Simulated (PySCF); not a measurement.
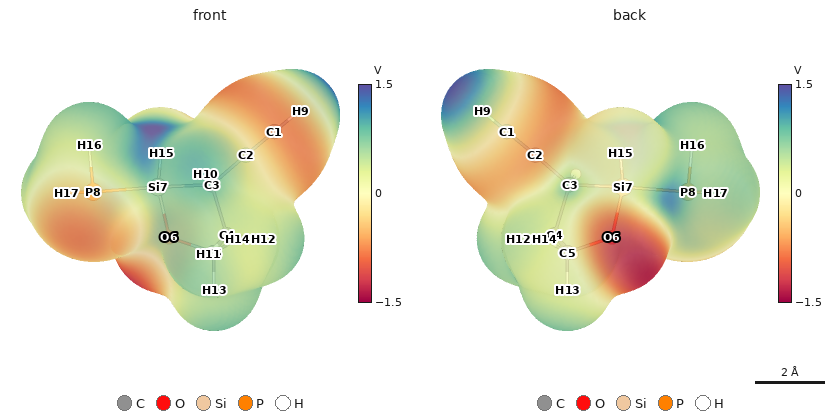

Figure. C$_{5}$H$_{9}$OPSi. The electrostatic potential painted on the density surface at 0.002 e/bohr³, seen from the front and from behind; red is negative and blue positive.

Geometry: GFN2-xTB.

Method: PySCF, PBE0/pcSseg-1, SCF density, gas phase, non-relativistic.

```xyz
17

C    -2.0666    0.2876    2.2012
C    -1.5052    0.3901    1.1483
C    -0.8130    0.4661   -0.1127
C    -0.9325   -0.8503   -0.8906
C     0.1699   -1.7661   -0.3720
O     1.3595   -1.0180   -0.2671
Si    1.0952    0.5387    0.1516
P     2.1326    1.8477   -1.3320
H    -2.5757    0.2149    3.1152
H    -1.2256    1.2957   -0.6913
H    -0.7547   -0.6572   -1.9502
H    -1.9132   -1.3124   -0.7717
H     0.3614   -2.6074   -1.0417
H    -0.0933   -2.1496    0.6192
H     1.4062    0.7217    1.5747
H     1.9579    2.9954   -0.5807
H     3.3903    1.6152   -0.8101
```

**Which sites attract a positive test charge, and which a negative one?**

A positive charge is drawn to the negative regions and a negative charge to the positive ones. The most negative region (about −1.4 V) lies over O6, the most positive (about +1.5 V) over Si7 and H9. O6 is a likely acceptor of a hydrogen bond.

Time and hardware: the PBE0/pcSseg-1 NMR shielding run behind this (17 atoms in its input) needed 80 s on one thread of Arm Neoverse N1, with a peak memory of 0.87 GiB. The host was shared, so the time is rough.
